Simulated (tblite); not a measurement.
# Geometry relaxation of NF$_{3}$

- system: NF$_{3}$ (nitrogen trifluoride), SMILES FN(F)F
- method: GFN2-xTB geometry optimisation, gas phase (tblite 0.8.0)

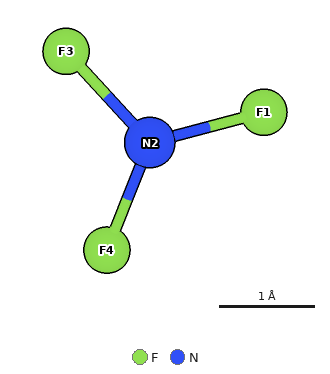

Fig. 1: The structure as given in the input (ball-and-stick view, seen at a tilt; atoms are numbered from 1 in the order of the input).

**Input file**
```
{"job": {"kind": "relax", "xc": "GFN2-xTB", "basis": "xTB"}, "charge": 0, "multiplicity": 1}
F      1.252400    -0.299200    -0.120900
N      0.000300     0.020500     0.318100
F     -0.373800     1.203600    -0.112500
F     -0.858400    -0.915300    -0.130400
```

The first line tells a small driver script what to run in tblite; the rest is the geometry in Å.

Hardware: 1 CPU thread, shared host.

Launch command:
```bash
OMP_NUM_THREADS=1 python <driver script> task.json out
```

**What the program printed**
```
step      E/eV     max force
  0    -461.05435    3.361
  1    -461.21058    1.457
  2    -461.28237    0.719
  3    -461.29939    0.477
  4    -461.30582    0.129
  5    -461.30617    0.049
  6    -461.30628    0.026
  7    -461.30631    0.018
  8    -461.30633    0.014
  9    -461.30634    0.006
```

**Trajectory as extended XYZ (Å, eV, eV/Å), 10 frames, from step=0 to step=9**
```
4
Properties=species:S:1:pos:R:3:forces:R:3 step=0 energy=-461.05435
F     1.2524   -0.2992   -0.1209   -0.3710   0.2610  -0.9230
N     0.0003    0.0205    0.3181    0.3850  -0.8890   3.2180
F    -0.3738    1.2036   -0.1125   -0.0290   0.5830  -1.3350
F    -0.8584   -0.9153   -0.1304    0.0150   0.0460  -0.9600
4
Properties=species:S:1:pos:R:3:forces:R:3 step=1 energy=-461.21058
F     1.2471   -0.2955   -0.1341   -0.6960   0.2790  -0.4600
N     0.0058    0.0078    0.3641    0.0380  -0.2050   1.4420
F    -0.3742    1.2119   -0.1315    0.2770  -0.4440  -0.5420
F    -0.8582   -0.9146   -0.1442    0.3800   0.3710  -0.4400
4
Properties=species:S:1:pos:R:3:forces:R:3 step=2 energy=-461.28237
F     1.2287   -0.2877   -0.1486   -0.6350   0.2090  -0.0030
N     0.0080   -0.0003    0.4105   -0.0820   0.0670  -0.0790
F    -0.3675    1.2029   -0.1494    0.3070  -0.6480   0.0510
F    -0.8488   -0.9053   -0.1582    0.4100   0.3720   0.0310
4
Properties=species:S:1:pos:R:3:forces:R:3 step=3 energy=-461.29939
F     1.2144   -0.2825   -0.1525   -0.3270   0.1140   0.0550
N     0.0078   -0.0022    0.4222   -0.0910   0.1250  -0.2740
F    -0.3613    1.1918   -0.1538    0.2040  -0.4100   0.1350
F    -0.8404   -0.8975   -0.1616    0.2140   0.1710   0.0840
4
Properties=species:S:1:pos:R:3:forces:R:3 step=4 energy=-461.30582
F     1.2034   -0.2784   -0.1536    0.0060   0.0220   0.0000
N     0.0063   -0.0011    0.4236   -0.0590   0.0880  -0.0730
F    -0.3554    1.1810   -0.1537    0.0660  -0.0650   0.0560
F    -0.8337   -0.8920   -0.1620   -0.0130  -0.0450   0.0170
4
Properties=species:S:1:pos:R:3:forces:R:3 step=5 energy=-461.30617
F     1.2034   -0.2780   -0.1535    0.0150   0.0190  -0.0110
N     0.0053    0.0003    0.4221   -0.0300   0.0330   0.0000
F    -0.3544    1.1799   -0.1527    0.0380  -0.0090   0.0130
F    -0.8339   -0.8926   -0.1616   -0.0230  -0.0430  -0.0010
4
Properties=species:S:1:pos:R:3:forces:R:3 step=6 energy=-461.30628
F     1.2038   -0.2776   -0.1536    0.0010   0.0180  -0.0060
N     0.0045    0.0012    0.4216   -0.0060  -0.0080   0.0140
F    -0.3534    1.1795   -0.1522    0.0200   0.0120  -0.0060
F    -0.8344   -0.8936   -0.1615   -0.0140  -0.0220  -0.0020
4
Properties=species:S:1:pos:R:3:forces:R:3 step=7 energy=-461.30631
F     1.2038   -0.2771   -0.1538   -0.0050   0.0140   0.0000
N     0.0042    0.0014    0.4218    0.0010  -0.0170   0.0050
F    -0.3527    1.1795   -0.1522    0.0110   0.0120  -0.0070
F    -0.8348   -0.8942   -0.1615   -0.0070  -0.0090   0.0020
4
Properties=species:S:1:pos:R:3:forces:R:3 step=8 energy=-461.30633
F     1.2036   -0.2765   -0.1539   -0.0060   0.0060   0.0030
N     0.0040    0.0012    0.4219    0.0040  -0.0130  -0.0040
F    -0.3520    1.1797   -0.1523    0.0020   0.0060  -0.0030
F    -0.8351   -0.8948   -0.1615    0.0000   0.0010   0.0030
4
Properties=species:S:1:pos:R:3:forces:R:3 step=9 energy=-461.30634
F     1.2035   -0.2762   -0.1539   -0.0030   0.0010   0.0020
N     0.0040    0.0009    0.4219    0.0020  -0.0040  -0.0040
F    -0.3518    1.1798   -0.1524    0.0000   0.0010   0.0000
F    -0.8352   -0.8950   -0.1614    0.0010   0.0020   0.0020
```

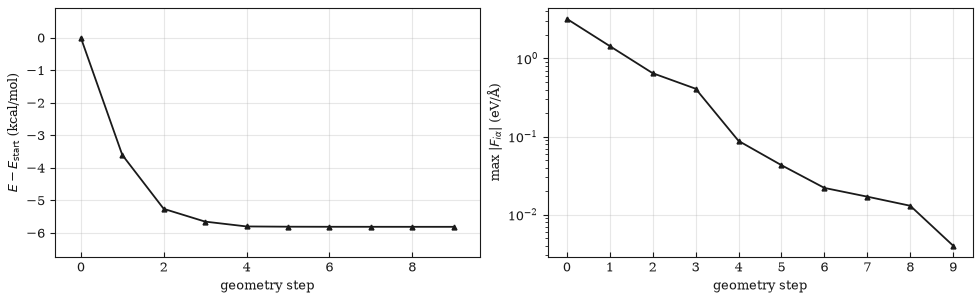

Fig. 2: Progress of the relaxation, step by step (steps are counted from 0).

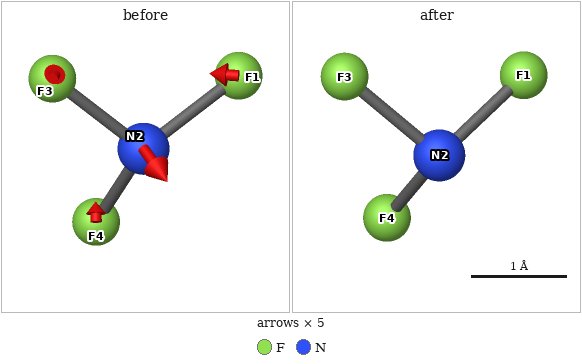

Fig. 3: Before (left) and after (right) the relaxation, at one scale (ball-and-stick view, seen at a tilt). The red arrows give the displacements, magnified 5 times. The atom that moves furthest after the best rigid fit is N2 (0.11 Å). Largest moves by element: N 0.11 Å, F 0.06 Å. Among the contacts that change: N2–F3 1.313 → 1.359 Å, N2–F4 1.347 → 1.359 Å, F1–N2 1.365 → 1.359 Å. Among the angles that change: F1–N2–F3 111.5° → 103.2°, F3–N2–F4 109.6° → 103.2°, F1–N2–F4 108.4° → 103.2°. After 9 geometry steps the energy has fallen by 5.81 kcal/mol. Largest force component: 3.2 eV/Å at the start, 0.004 eV/Å at the end. (Atoms are counted from 1 in the order of the input.)

**Key numbers**

- outcome: converged
- total energy: −461.3063 eV
- peak memory: 0.19 GiB

Run time: the GFN2-xTB geometry optimisation behind this (4 atoms in its input) took 0.03 s (wall time) on one thread of Arm Neoverse V1. The machine was shared with other jobs, which can slow a run.
